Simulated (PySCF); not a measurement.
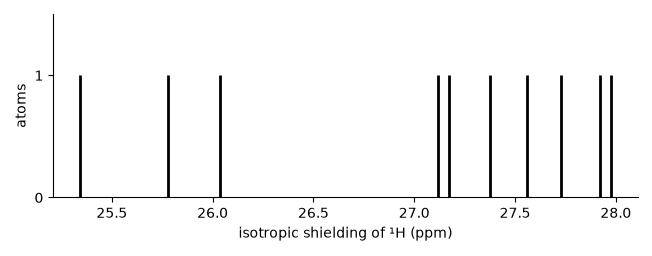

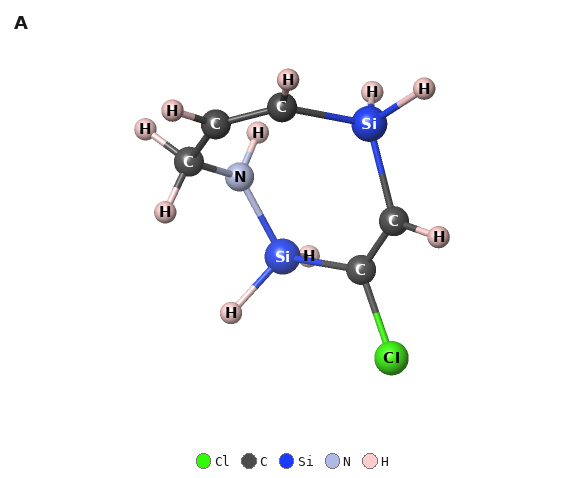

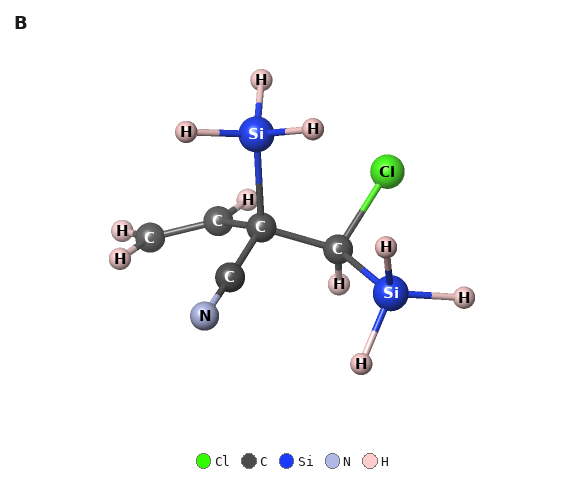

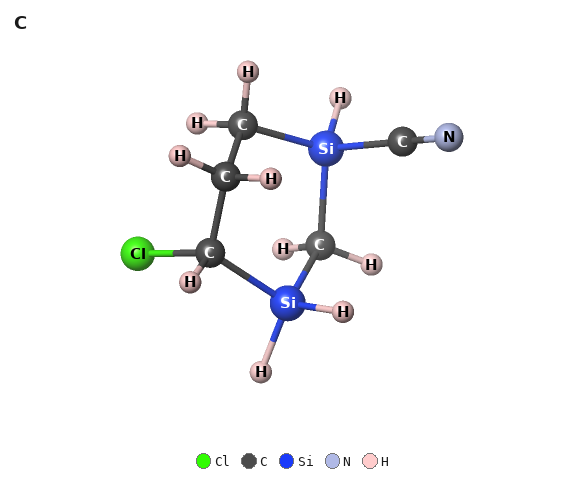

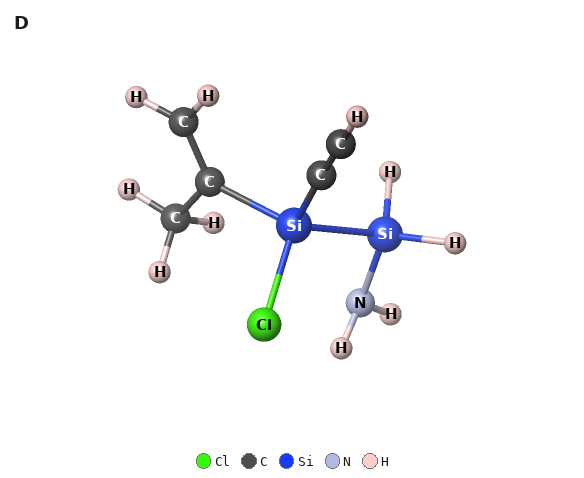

The sticks are computed shieldings of one of the molecules, for one fixed geometry (GFN2-xTB) with near-equal lines merged to their mean. Low shielding means a high chemical shift. Method: GIAO PBE0/pcSseg-1 NMR shielding, non-relativistic, gas phase (PySCF 2.14.0).

> Match the spectrum to a structure.

B, `C=C[C@@]([SiH3])(C#N)[C@H]([SiH3])Cl`. Its 10 H atoms give lines at 25.34, 25.78, 26.03, 27.12, 27.17, 27.37, 27.56, 27.73, 27.92, 27.98 ppm.

The geometry is semi-empirical. Around Si such bond lengths and angles can be off by a tenth of an ångström or more and by several degrees, and values that hang on the shape move with them.

Cost: 4 timed runs behind this (PBE0/pcSseg-1 NMR shielding; inputs of 19 atoms) needed 90 s to 1.9 min of wall time each, on one thread of Arm Neoverse N1. The hosts were shared, so the times are rough.
